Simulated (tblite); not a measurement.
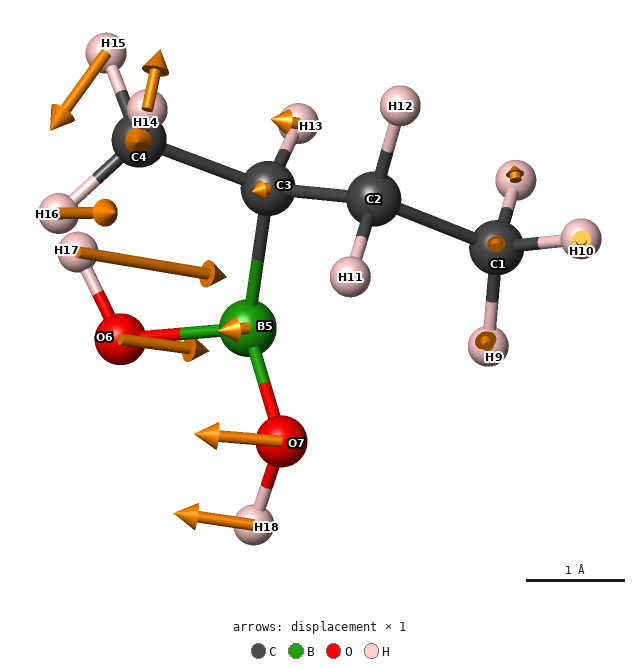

This is a relaxation of C$_{4}$H$_{11}$BO$_{2}$. The starting structure is drawn; orange arrows show the displacements, at their true length. The two geometries are superimposed by the best rigid fit.

Style: ball-and-stick. Shown at a tilt.

Level of theory: GFN2-xTB geometry optimisation, gas phase (tblite 0.8.0). 

Q: Atoms of which element are displaced furthest, and by how much?

A: Hydrogen: up to 1.84 Å, against 1.05 Å for oxygen.

Q: What happened in the run?

A: After 185 geometry steps the energy has fallen by 34.0 kcal/mol. The atom that moves furthest after the best rigid fit is an H atom (1.84 Å). By element the largest moves are H 1.84 Å, O 1.05 Å, C 0.37 Å, B 0.34 Å. Some distances before and after: B–O 1.485 → 1.363 Å, B–O 1.463 → 1.347 Å, C–C 1.473 → 1.536 Å, C–H 1.136 → 1.091 Å. Bond angles that change, for instance: C–B–O 112.9° → 123.5°, B–C–H 104.1° → 110.2°, B–O–H 110.5° → 116.4°. Among other motions, groups turn about C–C by about 55°.

The GFN2-xTB geometry optimisation behind this (18 atoms in its input) took 1.8 s of wall time on one thread of Arm Neoverse N1, with a peak memory of 0.18 GiB. The host was shared with other jobs.
